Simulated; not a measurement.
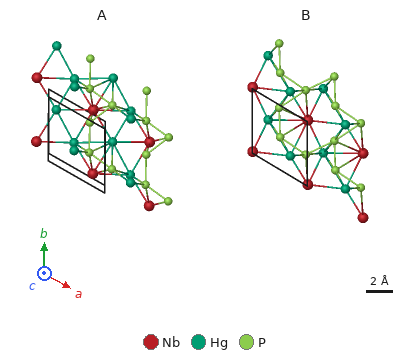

Two geometries of a crystal of NbHg2P3 (built on the YB2Ru3-191 type type), drawn at one scale. One is the start of a relaxation, the other its converged end. A ball-and-stick model of the cell of the calculation, repeated 2 × 2 × 1 with one cell outlined, seen along the c axis.

All numbers below come from an electronic-structure code, DFT, PBEsol, plane waves, PAW. Set-up: plane-wave cutoff 420 eV; k-point mesh 6 × 6 × 4; occupations fermi dirac; smearing width 0.05 eV; no spin polarisation; cell and atoms relaxed; force threshold 0.01 eV/Å; at most 120 steps.

**Which geometry has the lower energy?**

Structure A is the relaxed one. Case: shaken. After 19 accepted moves (21 points after the start) the energy has fallen by 803 meV per atom. Largest force component: 2.8 eV/Å at the start, 0.0027 eV/Å at the end. The pressure goes from 0.68 to −0.02 GPa. At 2 points the geometry stayed and the basis and grid were re-selected for the new cell (energy shift of 0.3 meV per atom at most each time). The atom that moves furthest relative to the cell is a Hg atom (1.46 Å roughly along [−3 1 0]). Largest moves by element: Hg 1.46 Å, P 1.35 Å, Nb 1.28 Å. The drawn cell changes as follows: a 5.031 → 5.076 Å (+0.9 %), b 5.033 → 5.019 Å (−0.3 %), c 5.450 → 5.206 Å (−4.5 %), α 89.5° → 102.7°, β 91.5° → 84.5°, γ 120.9° → 119.3°; the volume changes by −4.6 %. Among the contacts that change: Nb–P 5.097 → 2.470 Å, Hg–P 5.028 → 3.074 Å, Hg–P 3.037 → 4.959 Å, Hg–P 4.836 → 3.081 Å. New bonds form, among them: Nb–P (5.10 → 2.47 Å). Among the angles between lasting bonds that change: Hg–Nb–Hg 179.7° → 161.5°, Hg–Hg–Hg 132.7° → 119.7°, Hg–Nb–Hg 128.6° → 115.9°. The space group stays P1 (No. 1). The run took 5.8 min on 2 threads of Arm Neoverse V1, on a shared host, peak memory 0.56 GiB.
